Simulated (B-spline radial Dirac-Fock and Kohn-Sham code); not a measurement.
The ion Rn⁸⁺ in the configuration [Xe] 4f14 5d10. The calculation used Dirac–Fock ΔSCF energies in intermediate coupling of the two holes, Coulomb rates, valence shells as spectators (a B-spline radial atomic code).

A figure with this caption is to be made: «The Auger multiplet of an M5 hole with both final holes in N67, lines labelled by the leading pair of holes and J, broadened by 0.30 eV full width. Kinetic energies count from the vacuum level; very weak lines are left out. Lines are named by their largest jj component, which in light atoms can differ from the customary names.» What will it show?

The strongest line is M5-N6N7 J=6 at 2.2750 keV (44 % of the multiplet), followed by M5-N7N7 J=6 at 2.2892 keV (20 %), M5-N7N7 J=4 at 2.2878 keV (9.2 %), M5-N6N7 J=5 at 2.2828 keV (9.2 %). The lines shown span 2.270 keV to 2.289 keV.

The result:

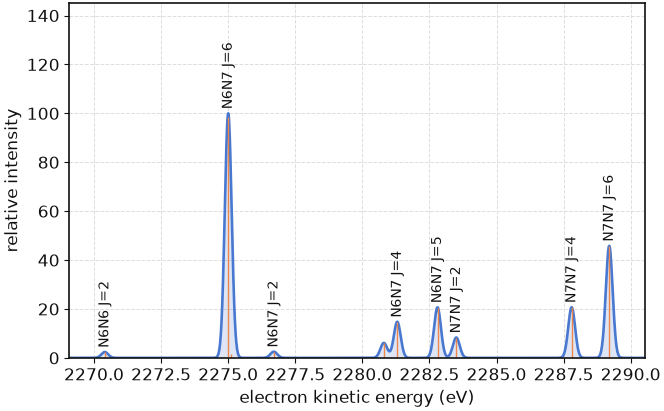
